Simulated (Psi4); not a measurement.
**Single-point calculation of CH₆GaN**

CH₆GaN, SMILES [CH3][GaH][NH2], computed with M06-2X/def2-SVP, RKS (Psi4 1.11).

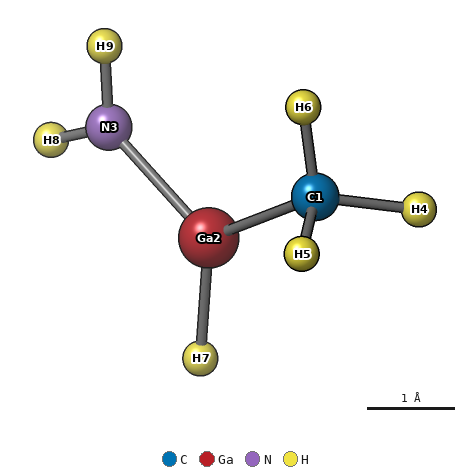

The input geometry (ball-and-stick view, seen at a tilt; atoms are numbered from 1 in the order of the input). Sticks mark near contacts. Bond lengths as drawn: C–Ga 1.96 Å, C–H 1.09 to 1.26 Å, Ga–H 1.57 Å, Ga–N 1.82 Å and H–N 1.01 Å.

### Input file (ch6gan.in)
```
memory 1.6 GB

molecule {
  C
  Ga 1 1.962045
  N 2 1.818887 1 118.12124
  H 1 1.2567 2 110.44641 3 -120.62754
  H 1 1.092661 4 107.16628 2 120.38051
  H 1 1.091095 5 108.47193 4 -116.91138
  H 2 1.566254 3 115.52358 1 -179.99246
  H 3 1.005654 2 123.9962 7 0.02448
  H 3 1.005798 8 111.72204 2 -179.95197
  symmetry c1
}

set basis def2-SVP

e, wfn = energy('m06-2x', return_wfn=True)
print_variables()
```

Run on 1 thread of AMD EPYC (Zen 5), 32 GiB of memory available, shared host.

Run as:
```bash
psi4 -i ch6gan.in -o ch6gan.out -n 1
```

### Log
```
Psi4 1.11 release

   => Loading Basis Set <=

    Name: DEF2-SVP
    Role: ORBITAL
    Keyword: BASIS

         ---------------------------------------------------------
                                   SCF
                              RKS Reference
                        1 Threads,   1525 MiB Core
         ---------------------------------------------------------

  ==> Geometry <==

    Molecular point group: c1
    Full point group: C1

    Geometry (in Angstrom), charge = 0, multiplicity = 1:

       Center              X                  Y                   Z               Mass
    ------------   -----------------  -----------------  -----------------  -----------------
         C           -0.001318874773     0.250690147500    -1.808510798252    12.000000000000
         GA          -0.001318874773     0.250690147500     0.153534201748    68.925573500000
         N           -0.001318874773    -1.353481239278     1.010846327297    14.003074004430
         H            1.011939926921     0.850587298101    -2.247515239561     1.007825032230
         H           -0.878884156505     0.777770537896    -2.190575582393     1.007825032230
         H           -0.004274160558    -0.763163565594    -2.211723166312     1.007825032230
         H           -0.001132874382     1.512084949851     1.081992445570     1.007825032230
         H           -0.001565383894    -1.456417799091     2.011218243938     1.007825032230
         H           -0.001856432751    -2.244847189868     0.544910634348     1.007825032230

  Running in c1 symmetry.

  Rotational constants: A =      0.57268  B =      0.18331  C =      0.14313 [cm^-1]
  Rotational constants: A =  17168.45515  B =   5495.48820  C =   4290.82987 [MHz]
  Nuclear repulsion =  187.892411499523774

  Charge       = 0
  Multiplicity = 1
  Electrons    = 50
  Nalpha       = 25
  Nbeta        = 25

  ==> Algorithm <==

  SCF Algorithm Type is DF.
  DIIS enabled.
  MOM disabled.
  Fractional occupation disabled.
  Guess Type is SAD.
  Energy threshold   = 1.00e-06
  Density threshold  = 1.00e-06
  Integral threshold = 1.00e-12

  ==> Primary Basis <==

  Basis Set: DEF2-SVP
    Blend: DEF2-SVP
    Number of shells: 42
    Number of basis functions: 90
    Number of Cartesian functions: 95
    Spherical Harmonics?: true
    Max angular momentum: 2

  ==> DFT Potential <==

   => LibXC <=

    Version 7.1.2

   => Composite Functional: M06-2X <=

    Deriv               =              1
    GGA                 =           TRUE
    Meta                =           TRUE

    Exchange Hybrid     =           TRUE
    MP2 Hybrid          =          FALSE

   => Exchange Functionals <=

    1.0000   XC_HYB_MGGA_X_M06_2X

   => Exact (HF) Exchange <=

    0.5400               HF

   => Correlation Functionals <=

    1.0000   XC_MGGA_C_M06_2X

   => LibXC Density Thresholds  <==

    XC_MGGA_C_M06_2X:  1.00E-12
    XC_HYB_MGGA_X_M06_2X:  1.00E-15

   => Molecular Quadrature <=

    Radial Scheme          =       TREUTLER
    Pruning Scheme         =           NONE
    Nuclear Scheme         =       TREUTLER

    Blocking Scheme        =         OCTREE
    BS radius alpha        =              1
    Pruning alpha          =              1
    Radial Points          =             75
    Spherical Points       =            302
    Total Points           =         195468
    Total Blocks           =           1525
    Max Points             =            256
    Max Functions          =             89
    Weights Tolerance      =       1.00E-15

   => Loading Basis Set <=

    Name: (DEF2-SVP AUX)
    Role: JKFIT
    Keyword: DF_BASIS_SCF

  ==> Integral Setup <==

  DFHelper Memory: AOs need 0.036 GiB; user supplied 0.174 GiB.
  SCF_SUBTYPE=INCORE selected. In-core MEM_DF algorithm will be used.
  Using in-core AOs.

  ==> MemDFJK: Density-Fitted J/K Matrices <==

    J tasked:                   Yes
    K tasked:                   Yes
    wK tasked:                   No
    Memory [MiB]:               177
    Algorithm:                 Core
    Schwarz Cutoff:           1E-12
    Mask sparsity (%):       1.0123
    Fitting Condition:        1E-10

   => Auxiliary Basis Set <=

  Basis Set: (DEF2-SVP AUX)
    Blend: DEF2-UNIVERSAL-JKFIT
    Number of shells: 146
    Number of basis functions: 526
    Number of Cartesian functions: 673
    Spherical Harmonics?: true
    Max angular momentum: 5

  Cached 100.0% of DFT collocation blocks in 0.944 [GiB].

  Minimum eigenvalue in the overlap matrix is 1.4417457114E-02.
  Reciprocal condition number of the overlap matrix is 2.7751411231E-03.
    Using symmetric orthogonalization.

  ==> Pre-Iterations <==

  SCF Guess: Superposition of Atomic Densities via on-the-fly atomic UHF (no occupation information).

   -------------------------
    Irrep   Nso     Nmo
   -------------------------
     A         90      90
   -------------------------
    Total      90      90
   -------------------------

  ==> Iterations <==

                           Total Energy        Delta E     RMS |[F,P]|

   @DF-RKS iter SAD: -2016.86618311453435   -2.01687e+03   0.00000e+00
   @DF-RKS iter   1: -2019.24406764102764   -2.37788e+00   2.73357e-02 ADIIS/DIIS
   @DF-RKS iter   2: -2000.75351199007514    1.84906e+01   1.05313e-01 ADIIS
   @DF-RKS iter   3: -2020.19171365117586   -1.94382e+01   2.22728e-02 ADIIS/DIIS
   @DF-RKS iter   4: -2020.94641523244900   -7.54702e-01   9.70698e-04 ADIIS/DIIS
   @DF-RKS iter   5: -2020.94871495136863   -2.29972e-03   8.04137e-04 ADIIS/DIIS
   @DF-RKS iter   6: -2020.95110978360844   -2.39483e-03   1.74780e-04 ADIIS/DIIS
   @DF-RKS iter   7: -2020.95122055589877   -1.10772e-04   4.15606e-05 DIIS
   @DF-RKS iter   8: -2020.95122491458415   -4.35869e-06   1.45493e-05 DIIS
   @DF-RKS iter   9: -2020.95122568059992   -7.66016e-07   1.82265e-06 DIIS
   @DF-RKS iter  10: -2020.95122569936734   -1.87674e-08   3.72028e-07 DIIS
  Energy and wave function converged.

  ==> Post-Iterations <==

   Electrons on quadrature grid:
      Ntotal   =   50.0000185871 ; deviation = 1.859e-05

    Orbital Energies [Eh]
    ---------------------

    Doubly Occupied:

       1A   -374.672255     2A    -46.582427     3A    -41.352910
       4A    -41.349431     5A    -41.349093     6A    -14.723425
       7A    -10.538909     8A     -5.733405     9A     -4.012873
      10A     -4.004139    11A     -4.003363    12A     -0.984302
      13A     -0.973786    14A     -0.973745    15A     -0.972261
      16A     -0.968658    17A     -0.889743    18A     -0.740067
      19A     -0.534501    20A     -0.501382    21A     -0.455711
      22A     -0.430046    23A     -0.378275    24A     -0.331823
      25A     -0.308973

    Virtual:

      26A      0.018287    27A      0.062270    28A      0.091871
      29A      0.144288    30A      0.148805    31A      0.171680
      32A      0.172070    33A      0.188990    34A      0.201248
      35A      0.216321    36A      0.344711    37A      0.359572
      38A      0.398466    39A      0.420133    40A      0.468810
      41A      0.497053    42A      0.508323    43A      0.589526
      44A      0.611663    45A      0.639802    46A      0.661469
      47A      0.692470    48A      0.724661    49A      0.745264
      50A      0.756395    51A      0.812901    52A      0.885538
      53A      0.887628    54A      0.901394    55A      0.966711
      56A      1.000534    57A      1.044669    58A      1.320881
      59A      1.356465    60A      1.434605    61A      1.557928
      62A      1.616047    63A      1.661260    64A      1.694771
      65A      1.711970    66A      1.774284    67A      1.817533
      68A      1.845033    69A      1.862952    70A      1.905250
      71A      1.930043    72A      2.002219    73A      2.138581
      74A      2.156221    75A      2.177173    76A      2.186886
      77A      2.211652    78A      2.309657    79A      2.365886
      80A      2.383509    81A      2.439310    82A      2.518916
      83A      2.534500    84A      2.603260    85A      2.659992
      86A      2.862815    87A      2.929890    88A      2.954402
      89A      3.167010    90A      3.379144

    Final Occupation by Irrep:
              A
    DOCC [    25 ]
    NA   [    25 ]
    NB   [    25 ]

  @DF-RKS Final Energy: -2020.95122569936734

   => Energetics <=

    Nuclear Repulsion Energy =            187.8924114995237744
    One-Electron Energy =               -3188.4928995578925424
    Two-Electron Energy =                1022.0732164912160442
    DFT Exchange-Correlation Energy =     -42.4239541322147531
    Empirical Dispersion Energy =           0.0000000000000000
    VV10 Nonlocal Energy =                  0.0000000000000000
    Total Energy =                      -2020.9512256993673418

Computation Completed

Properties will be evaluated at   0.000000,   0.000000,   0.000000 [a0]

Properties computed using the SCF density matrix

 Multipole Moments:

 ------------------------------------------------------------------------------------
     Multipole            Electronic (a.u.)      Nuclear  (a.u.)        Total (a.u.)
 ------------------------------------------------------------------------------------

 L = 1.  Multiply by 2.5417464519 to convert [e a0] to [Debye]
 Dipole X            :         -0.1542800            0.1250931           -0.0291868
 Dipole Y            :          2.4771090           -2.8777108           -0.4006018
 Dipole Z            :          3.8120838           -3.8309906           -0.0189068
 Magnitude           :                                                    0.4021084

 ------------------------------------------------------------------------------------

	total time  =          8 seconds =       0.13 minutes

  Variable Map:
  ----------------------------------------------------------------------------
  "CURRENT ENERGY"              =>   -2020.951225699367
  "CURRENT REFERENCE ENERGY"    =>   -2020.951225699367
  "DD SOLVATION ENERGY"         =>       0.000000000000
  "DFT FUNCTIONAL TOTAL ENERGY" =>   -2020.951225699367
  "DFT TOTAL ENERGY"            =>   -2020.951225699367
  "DFT VV10 ENERGY"             =>       0.000000000000
  "DFT XC ENERGY"               =>     -42.423954132215
  "GRID ELECTRONS ALPHA"        =>      25.000009293574
  "GRID ELECTRONS BETA"         =>      25.000009293574
  "GRID ELECTRONS TOTAL"        =>      50.000018587148
  "NUCLEAR REPULSION ENERGY"    =>     187.892411499524
  "ONE-ELECTRON ENERGY"         =>   -3188.492899557893
  "PCM POLARIZATION ENERGY"     =>       0.000000000000
  "PE ENERGY"                   =>       0.000000000000
  "SCF ITERATION ENERGY"        =>   -2020.951225699367
  "SCF ITERATIONS"              =>      10.000000000000
  "SCF TOTAL ENERGY"            =>   -2020.951225699367
  "TWO-ELECTRON ENERGY"         =>    1022.073216491216
  "XC GRID RADIAL POINTS"       =>      75.000000000000
  "XC GRID SPHERICAL POINTS"    =>     302.000000000000
  "XC GRID TOTAL POINTS"        =>  195468.000000000000

  Array Variable Map:
  ----------------------------------------------------------------------------
  "CURRENT DIPOLE"              =>      -0.029186830050 ... -0.018906804560 1 by 3
  "SCF DIPOLE"                  =>      -0.029186830050 ... -0.018906804560 1 by 3
  "SCF TOTAL ENERGIES"          =>   -2016.866183114534 ... -2020.951225699367 1 by 11

    Psi4 run time: 0:00:08.37
```

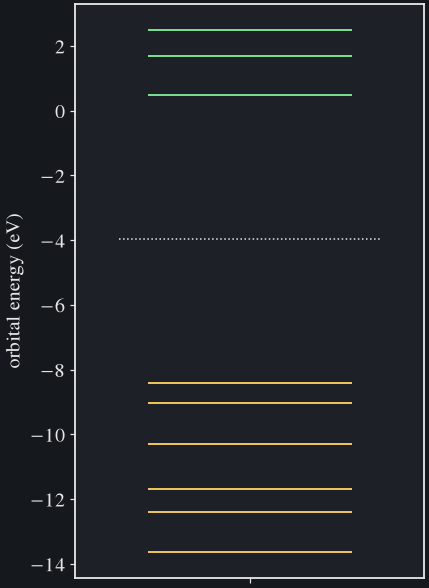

Orbital energies near the frontier; the dotted line parts filled from empty levels, and levels within 0.02 eV of each other stand side by side. Highest filled −8.41 eV, lowest empty 0.50 eV, 8.91 eV apart.

### Summary

- outcome: converged
- total energy: −2020.951226 hartree
- basis functions: 90
- HOMO: −8.41 eV
- LUMO: 0.50 eV
- dipole moment: 1.02 D
- wall time: 9.3 s
- peak memory: 1.2 GiB
